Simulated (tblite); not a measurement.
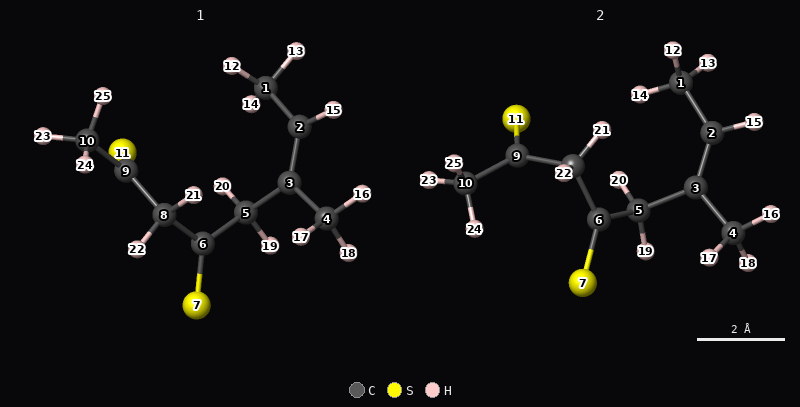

Two geometries of C$_{9}$H$_{14}$S$_{2}$, drawn at one scale. One is the start of a relaxation, the other its converged end. A ball-and-stick model, seen at a tilt.

Method: tblite 0.8.0, GFN2-xTB geometry optimisation, gas phase. 

Which of the two is the end point?

Structure 2 is the relaxed one. The largest move after the best rigid fit is that of H22, 2.04 Å. Largest moves by element: H 2.04 Å, S 1.47 Å, C 1.19 Å. Some distances before and after: C9–S11 1.416 → 1.625 Å, C6–S7 1.449 → 1.625 Å, C1–H13 1.141 → 1.090 Å, C8–C9 1.456 → 1.504 Å. Bond angles that change, for instance: C6–C8–C9 116.0° → 106.3°, C1–C2–C3 120.9° → 128.9°, C5–C6–C8 123.9° → 116.3°. Groups turn about C8–C9 by about 90°, C9–C10 by about 35°, C6–C8 by about 30°. After 249 geometry steps the energy has fallen by 72.8 kcal/mol.

Run time: the GFN2-xTB geometry optimisation behind this (25 atoms in its input) took 2.6 s (wall time) on 2 threads of Intel Xeon 6975P-C, with a peak memory of 0.19 GiB. The host was shared with other jobs.
